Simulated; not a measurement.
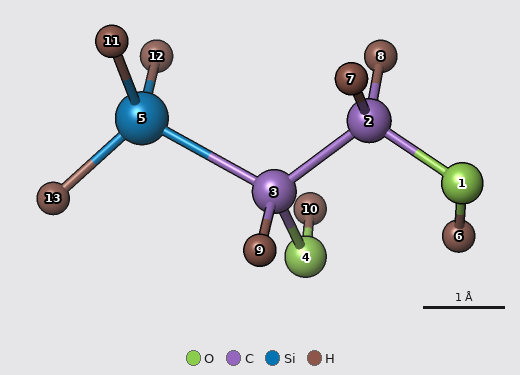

Fig. 1: The starting structure (ball-and-stick view, seen at a tilt; atoms are numbered from 1 in the order of the input).

**Nudged elastic band, with input and output: C$_{2}$H$_{8}$O$_{2}$Si (part 1 of 2)**

- system: C$_{2}$H$_{8}$O$_{2}$Si, SMILES OCC(O)[SiH3]
- method: RKS PBE/def2-SVP

The run did not end well. One setting was made poor on purpose. It belongs to a series of runs on one base structure; here: band between the two ends.

**Input**
```yaml
crystal:
  periodic: [false, false, false]
  atoms:
    - { symbol: O, position_ang: [-1.111076, 1.878121, 1.053843] }
    - { symbol: C, position_ang: [-0.813828, 0.508847, 0.90907] }
    - { symbol: C, position_ang: [0.393638, 0.317899, -0.015188] }
    - { symbol: O, position_ang: [0.168222, 1.048472, -1.241063] }
    - { symbol: Si, position_ang: [0.887002, -1.49849, -0.39852] }
    - { symbol: H, position_ang: [-0.966479, 2.249012, 0.15711] }
    - { symbol: H, position_ang: [-0.603744, 0.084424, 1.914958] }
    - { symbol: H, position_ang: [-1.685113, -0.068881, 0.493817] }
    - { symbol: H, position_ang: [1.26466, 0.825563, 0.455572] }
    - { symbol: H, position_ang: [-0.517544, 0.563579, -1.742284] }
    - { symbol: H, position_ang: [1.001769, -2.329381, 0.852203] }
    - { symbol: H, position_ang: [-0.187155, -2.086358, -1.2801] }
    - { symbol: H, position_ang: [2.190148, -1.527407, -1.144419] }
basis:
  gaussian: { orbitals: def2-SVP }
hamiltonian:
  xc: pbe
neb:
  order_check: false
  images: 1
  f_tol: 0.03
  max_iterations: 60
  initial_path: idpp
  climbing: true
  final_atoms:
    - { symbol: O, position_ang: [-1.70383816, 0.9085586, 0.05858564] }
    - { symbol: C, position_ang: [-0.59593519, 0.76984113, 0.945791] }
    - { symbol: C, position_ang: [0.66424827, 0.37889506, 0.16203207] }
    - { symbol: O, position_ang: [0.82627693, 1.26967899, -0.94179105] }
    - { symbol: Si, position_ang: [0.65854206, -1.4228546, -0.52695062] }
    - { symbol: H, position_ang: [-1.95892442, 0.0145235, -0.24091708] }
    - { symbol: H, position_ang: [-0.44998385, 1.77709981, 1.39143782] }
    - { symbol: H, position_ang: [-0.79738218, 0.05359528, 1.77774245] }
    - { symbol: H, position_ang: [1.55034886, 0.48878815, 0.82810916] }
    - { symbol: H, position_ang: [-0.0980705, 1.43757223, -1.23265196] }
    - { symbol: H, position_ang: [0.54271954, -2.46621103, 0.55928666] }
    - { symbol: H, position_ang: [-0.52785651, -1.58020138, -1.44790414] }
    - { symbol: H, position_ang: [1.91035516, -1.66388574, -1.31777094] }
```

Run on 2 threads of Intel Xeon (Sapphire Rapids), 16 GiB of memory available, shared host.

Launch command:
```bash
dft run input.yaml --threads 2 --pin off --max-ram 3072MiB --backend cpu --events-out ev --progress --plain --runs-dir out
```

**Output**
```
Engine: dft, x86_64-unknown-linux-gnu
Functional definition: PBE
  parameter kappa = 0.804
  parameter beta = 0.06672455060314922
  exchange = pbe_x(kappa = kappa, mu = beta*pi^2/3)
  correlation = pbe_c(beta = beta)
1262 factors; their error is unknown
mean field evaluation 1: about -14148.3545 eV, gradient 6.2e1 eV
mean field evaluation 2: about -14126.9433 eV, gradient 1.2e2 eV
mean field evaluation 4: about -14156.5622 eV, gradient 8.6e0 eV
mean field evaluation 8: about -14156.7170 eV, gradient 1.9e-1 eV
mean field evaluation 16: about -14156.6418 eV, gradient 2.7e-4 eV
mean field -14156.64179275 eV, -520.2469901669 hartree, gradient 3.0e-5 eV, S^2 0.000000; 0 other end points of the search recorded, 0 dependent functions left out
the calculation of the forces begins
reference -14156.64182788 eV, -520.2469914580 hartree; 25, 25 occupied and 89, 89 virtual orbitals, 1262 factors
1262 factors; their error is unknown
mean field evaluation 32: about -14156.6513 eV, gradient 6.0e-3 eV
mean field -14156.65130660 eV, -520.2473397946 hartree, gradient 3.0e-5 eV, S^2 0.000000; 0 other end points of the search recorded, 0 dependent functions left out
the calculation of the forces begins
reference -14156.65134132 eV, -520.2473410705 hartree; 25, 25 occupied and 89, 89 virtual orbitals, 1262 factors
NEB end point (image 0): max|allowed force component| = 6.809e-3 eV/Å (the criterion of neb.relax_end_points is 1.000e-2)
NEB end point (image 2): max|allowed force component| = 1.359e-2 eV/Å (the criterion of neb.relax_end_points is 1.000e-2)
1262 factors; their error is unknown
mean field -14156.11704345 eV, -520.2277059861 hartree, gradient 1.7e-5 eV, S^2 0.000000; 0 other end points of the search recorded, 0 dependent functions left out
the calculation of the forces begins
reference -14156.11707899 eV, -520.2277072923 hartree; 25, 25 occupied and 89, 89 virtual orbitals, 1262 factors
NEB iter   1: max|band force component| = 1.657e0 eV/Å  barrier→ = 0.5247 eV  barrier← = 0.5343 eV  Δτ_max = 0.0614 Å  (87 SCF iters)
these checks for a lower state are left out or cut short: starts, cluster_reference, orbital_swaps, neighbouring_geometries, increment
1262 factors; their error is unknown
mean field evaluation 64: about -14156.1837 eV, gradient 1.7e-5 eV
mean field -14156.18366115 eV, -520.2301541413 hartree, gradient 1.7e-5 eV, S^2 0.000000; 0 other end points of the search recorded, 0 dependent functions left out
the calculation of the forces begins
reference -14156.18369648 eV, -520.2301554397 hartree; 25, 25 occupied and 89, 89 virtual orbitals, 1262 factors
NEB iter   2: max|band force component| = 7.914e-1 eV/Å  barrier→ = 0.4581 eV  barrier← = 0.4676 eV  Δτ_max = 0.0469 Å  (29 SCF iters)
[... from here on the SCF iterations and repeated set-up lines of each step are left out, up to the last step ...]
NEB iter   3: max|band force component| = 1.519e-1 eV/Å  barrier→ = 0.4394 eV  barrier← = 0.4489 eV  CI = image 1  Δτ_max = 0.0460 Å  (30 SCF iters)
NEB iter   4: max|band force component| = 9.674e-2 eV/Å  barrier→ = 0.4393 eV  barrier← = 0.4488 eV  CI = image 1  Δτ_max = 0.0213 Å  (30 SCF iters)
NEB iter   5: max|band force component| = 2.991e-2 eV/Å  barrier→ = 0.4385 eV  barrier← = 0.4480 eV  CI = image 1  Δτ_max = 0.0346 Å  (31 SCF iters)
NEB iter   6: max|band force component| = 1.051e-1 eV/Å  barrier→ = 0.4368 eV  barrier← = 0.4463 eV  CI = image 1  Δτ_max = 0.0174 Å  (30 SCF iters)
NEB iter   7: max|band force component| = 1.070e-1 eV/Å  barrier→ = 0.4358 eV  barrier← = 0.4453 eV  CI = image 1  Δτ_max = 0.0348 Å  (31 SCF iters)
NEB iter   8: max|band force component| = 8.250e-2 eV/Å  barrier→ = 0.4336 eV  barrier← = 0.4431 eV  CI = image 1  Δτ_max = 0.0526 Å  (30 SCF iters)
NEB iter   9: max|band force component| = 5.512e-2 eV/Å  barrier→ = 0.4298 eV  barrier← = 0.4393 eV  CI = image 1  Δτ_max = 0.0540 Å  (30 SCF iters)
NEB iter  10: max|band force component| = 4.896e-2 eV/Å  barrier→ = 0.4246 eV  barrier← = 0.4341 eV  CI = image 1  Δτ_max = 0.0590 Å  (30 SCF iters)
NEB iter  11: max|band force component| = 5.208e-2 eV/Å  barrier→ = 0.4167 eV  barrier← = 0.4262 eV  CI = image 1  Δτ_max = 0.0294 Å  (30 SCF iters)
NEB iter  12: max|band force component| = 6.365e-2 eV/Å  barrier→ = 0.4121 eV  barrier← = 0.4216 eV  CI = image 1  Δτ_max = 0.0147 Å  (29 SCF iters)
NEB iter  13: max|band force component| = 7.000e-2 eV/Å  barrier→ = 0.4095 eV  barrier← = 0.4190 eV  CI = image 1  Δτ_max = 0.0294 Å  (31 SCF iters)
NEB iter  14: max|band force component| = 7.974e-2 eV/Å  barrier→ = 0.4035 eV  barrier← = 0.4130 eV  CI = image 1  Δτ_max = 0.0587 Å  (30 SCF iters)
NEB iter  15: max|band force component| = 1.005e-1 eV/Å  barrier→ = 0.3887 eV  barrier← = 0.3982 eV  CI = image 1  Δτ_max = 0.1186 Å  (30 SCF iters)
NEB iter  16: max|band force component| = 1.933e-1 eV/Å  barrier→ = 0.3472 eV  barrier← = 0.3567 eV  CI = image 1  Δτ_max = 0.1184 Å  (28 SCF iters)
NEB iter  17: max|band force component| = 2.815e-1 eV/Å  barrier→ = 0.2953 eV  barrier← = 0.3048 eV  CI = image 1  Δτ_max = 0.1183 Å  (28 SCF iters)
NEB iter  18: max|band force component| = 3.432e-1 eV/Å  barrier→ = 0.2514 eV  barrier← = 0.2609 eV  CI = image 1  Δτ_max = 0.1184 Å  (28 SCF iters)
NEB iter  19: max|band force component| = 5.415e-1 eV/Å  barrier→ = 0.2471 eV  barrier← = 0.2566 eV  CI = image 1  Δτ_max = 0.1184 Å  (29 SCF iters)
NEB iter  20: max|band force component| = 6.496e-1 eV/Å  barrier→ = 0.2573 eV  barrier← = 0.2668 eV  CI = image 1  Δτ_max = 0.1421 Å  (30 SCF iters)
NEB iter  21: max|band force component| = 4.188e-1 eV/Å  barrier→ = 0.1821 eV  barrier← = 0.1916 eV  CI = image 1  Δτ_max = 0.1985 Å  (28 SCF iters)
NEB iter  22: max|band force component| = 5.854e-1 eV/Å  barrier→ = 0.0977 eV  barrier← = 0.1072 eV  CI = image 1  Δτ_max = 0.1941 Å  (36 SCF iters)
NEB iter  23: max|band force component| = 5.008e-1 eV/Å  barrier→ = 0.0482 eV  barrier← = 0.0578 eV  CI = image 1  Δτ_max = 0.1989 Å  (35 SCF iters)
NEB iter  24: max|band force component| = 3.431e-1 eV/Å  barrier→ = 0.0564 eV  barrier← = 0.0659 eV  CI = image 1  Δτ_max = 0.1994 Å  (27 SCF iters)
NEB iter  25: max|band force component| = 4.603e-1 eV/Å  barrier→ = 0.1125 eV  barrier← = 0.1220 eV  CI = image 1  Δτ_max = 0.1984 Å  (27 SCF iters)
NEB iter  26: max|band force component| = 6.468e-1 eV/Å  barrier→ = 0.1931 eV  barrier← = 0.2026 eV  CI = image 1  Δτ_max = 0.1960 Å  (28 SCF iters)
NEB iter  27: max|band force component| = 9.929e-1 eV/Å  barrier→ = 0.3361 eV  barrier← = 0.3457 eV  CI = image 1  Δτ_max = 0.1926 Å  (28 SCF iters)
NEB iter  28: max|band force component| = 1.421e0 eV/Å  barrier→ = 0.4881 eV  barrier← = 0.4976 eV  CI = image 1  Δτ_max = 0.1940 Å  (35 SCF iters)
NEB iter  29: max|band force component| = 1.357e0 eV/Å  barrier→ = 0.4562 eV  barrier← = 0.4657 eV  CI = image 1  Δτ_max = 0.1669 Å  (34 SCF iters)
NEB iter  30: max|band force component| = 8.874e-1 eV/Å  barrier→ = 0.2246 eV  barrier← = 0.2341 eV  CI = image 1  Δτ_max = 0.1975 Å  (28 SCF iters)
NEB iter  31: max|band force component| = 5.411e-1 eV/Å  barrier→ = 0.1429 eV  barrier← = 0.1524 eV  CI = image 1  Δτ_max = 0.1936 Å  (29 SCF iters)
NEB iter  32: max|band force component| = 2.153e-1 eV/Å  barrier→ = 0.1055 eV  barrier← = 0.1150 eV  CI = image 1  Δτ_max = 0.0771 Å  (28 SCF iters)
NEB iter  33: max|band force component| = 2.504e-1 eV/Å  barrier→ = 0.0970 eV  barrier← = 0.1065 eV  CI = image 1  Δτ_max = 0.0388 Å  (29 SCF iters)
NEB iter  34: max|band force component| = 2.252e-1 eV/Å  barrier→ = 0.0930 eV  barrier← = 0.1025 eV  CI = image 1  Δτ_max = 0.0774 Å  (30 SCF iters)
NEB iter  35: max|band force component| = 1.571e-1 eV/Å  barrier→ = 0.0868 eV  barrier← = 0.0964 eV  CI = image 1  Δτ_max = 0.1137 Å  (29 SCF iters)
NEB iter  36: max|band force component| = 1.041e-1 eV/Å  barrier→ = 0.0801 eV  barrier← = 0.0896 eV  CI = image 1  Δτ_max = 0.1358 Å  (28 SCF iters)
NEB iter  37: max|band force component| = 2.247e-1 eV/Å  barrier→ = 0.0956 eV  barrier← = 0.1052 eV  CI = image 1  Δτ_max = 0.0674 Å  (29 SCF iters)
NEB iter  38: max|band force component| = 3.655e-1 eV/Å  barrier→ = 0.1168 eV  barrier← = 0.1263 eV  CI = image 1  Δτ_max = 0.1347 Å  (29 SCF iters)
NEB iter  39: max|band force component| = 3.715e-1 eV/Å  barrier→ = 0.1085 eV  barrier← = 0.1181 eV  CI = image 1  Δτ_max = 0.1965 Å  (27 SCF iters)
NEB iter  40: max|band force component| = 5.195e-1 eV/Å  barrier→ = 0.1301 eV  barrier← = 0.1396 eV  CI = image 1  Δτ_max = 0.1957 Å  (29 SCF iters)
NEB iter  41: max|band force component| = 8.490e-1 eV/Å  barrier→ = 0.1747 eV  barrier← = 0.1842 eV  CI = image 1  Δτ_max = 0.1962 Å  (29 SCF iters)
NEB iter  42: max|band force component| = 1.039e0 eV/Å  barrier→ = 0.2181 eV  barrier← = 0.2276 eV  CI = image 1  Δτ_max = 0.1950 Å  (28 SCF iters)
NEB iter  43: max|band force component| = 1.326e0 eV/Å  barrier→ = 0.1858 eV  barrier← = 0.1953 eV  CI = image 1  Δτ_max = 0.1958 Å  (36 SCF iters)
NEB iter  44: max|band force component| = 1.559e0 eV/Å  barrier→ = 0.2433 eV  barrier← = 0.2528 eV  CI = image 1  Δτ_max = 0.1986 Å  (28 SCF iters)
NEB iter  45: max|band force component| = 1.593e0 eV/Å  barrier→ = 0.2712 eV  barrier← = 0.2807 eV  CI = image 1  Δτ_max = 0.2000 Å  (27 SCF iters)
NEB iter  46: max|band force component| = 1.636e0 eV/Å  barrier→ = 0.2975 eV  barrier← = 0.3070 eV  CI = image 1  Δτ_max = 0.1967 Å  (28 SCF iters)
NEB iter  47: max|band force component| = 1.271e0 eV/Å  barrier→ = 0.3193 eV  barrier← = 0.3288 eV  CI = image 1  Δτ_max = 0.1967 Å  (36 SCF iters)
NEB iter  48: max|band force component| = 1.660e0 eV/Å  barrier→ = 0.3506 eV  barrier← = 0.3601 eV  CI = image 1  Δτ_max = 0.1976 Å  (29 SCF iters)
NEB iter  49: max|band force component| = 2.741e0 eV/Å  barrier→ = 0.5388 eV  barrier← = 0.5483 eV  CI = image 1  Δτ_max = 0.2000 Å  (36 SCF iters)
NEB iter  50: max|band force component| = 2.367e0 eV/Å  barrier→ = 0.4251 eV  barrier← = 0.4346 eV  CI = image 1  Δτ_max = 0.1957 Å  (28 SCF iters)
NEB iter  51: max|band force component| = 1.719e0 eV/Å  barrier→ = 0.4534 eV  barrier← = 0.4629 eV  CI = image 1  Δτ_max = 0.1989 Å  (35 SCF iters)
NEB iter  52: max|band force component| = 1.863e0 eV/Å  barrier→ = 0.4078 eV  barrier← = 0.4173 eV  CI = image 1  Δτ_max = 0.1962 Å  (28 SCF iters)
NEB iter  53: max|band force component| = 2.132e0 eV/Å  barrier→ = 0.3978 eV  barrier← = 0.4073 eV  CI = image 1  Δτ_max = 0.1963 Å  (29 SCF iters)
NEB iter  54: max|band force component| = 2.381e0 eV/Å  barrier→ = 0.4306 eV  barrier← = 0.4401 eV  CI = image 1  Δτ_max = 0.1961 Å  (28 SCF iters)
NEB iter  55: max|band force component| = 2.705e0 eV/Å  barrier→ = 0.4884 eV  barrier← = 0.4980 eV  CI = image 1  Δτ_max = 0.1965 Å  (29 SCF iters)
NEB iter  56: max|band force component| = 2.436e0 eV/Å  barrier→ = 0.4712 eV  barrier← = 0.4807 eV  CI = image 1  Δτ_max = 0.1944 Å  (29 SCF iters)
NEB iter  57: max|band force component| = 2.536e0 eV/Å  barrier→ = 0.4915 eV  barrier← = 0.5010 eV  CI = image 1  Δτ_max = 0.1956 Å  (27 SCF iters)
NEB iter  58: max|band force component| = 2.798e0 eV/Å  barrier→ = 0.5410 eV  barrier← = 0.5505 eV  CI = image 1  Δτ_max = 0.1973 Å  (36 SCF iters)
NEB iter  59: max|band force component| = 2.410e0 eV/Å  barrier→ = 0.4897 eV  barrier← = 0.4992 eV  CI = image 1  Δτ_max = 0.1992 Å  (35 SCF iters)
these checks for a lower state are left out or cut short: starts, cluster_reference, orbital_swaps, neighbouring_geometries, increment
1262 factors; their error is unknown
mean field evaluation 480: about -14156.2161 eV, gradient 1.0e-5 eV
mean field -14156.21612019 eV, -520.2313469891 hartree, gradient 1.0e-5 eV, S^2 0.000000; 0 other end points of the search recorded, 0 dependent functions left out
the calculation of the forces begins
reference -14156.21615623 eV, -520.2313483136 hartree; 25, 25 occupied and 89, 89 virtual orbitals, 1262 factors
NEB iter  60: max|band force component| = 2.291e0 eV/Å  barrier→ = 0.4257 eV  barrier← = 0.4352 eV  CI = image 1  Δτ_max = 0.1949 Å  (29 SCF iters)
```

Time and hardware: the PBE/def2-SVP path search behind this (13 atoms in its input) lasted 87 s of wall time on 2 threads of Intel Xeon Platinum 8488C (Sapphire Rapids). The machine was shared, and the program was a development build.
